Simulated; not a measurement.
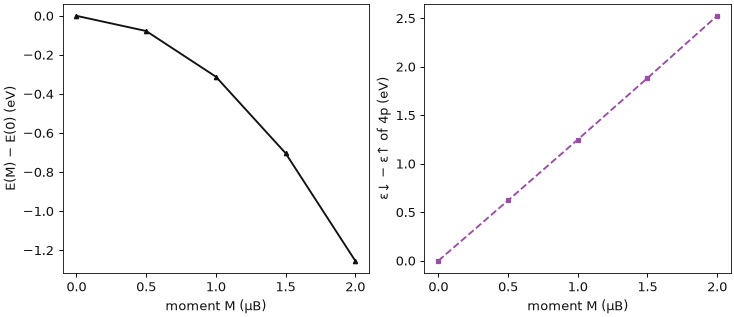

For Br³⁺ in [Ar] 3d10 4s2 4p2, the spin moment of the 4p shell is fixed at a series of values. Theory: non-relativistic Kohn-Sham, PBE, spin-polarised, spherical densities, point nucleus (computed with the in-house radial solver). The plot shows the energy and the exchange splitting.

### Describe both curves.

The energy falls with the moment, to −1.25 eV at M = 2 μB, the largest moment run, in line with Hund's first rule (at fractional spins the functional's fractional-spin error adds to the fall). A fit E = −I M²/4 gives an exchange integral I of about 1.3 eV, and the exchange splitting grows nearly in proportion to M, to 2.52 eV (1.3 eV per μB).

Timing: 5 timed runs behind this needed 0.13 to 0.14 s of wall time each (median 0.14 s), on one thread (processor not recorded).
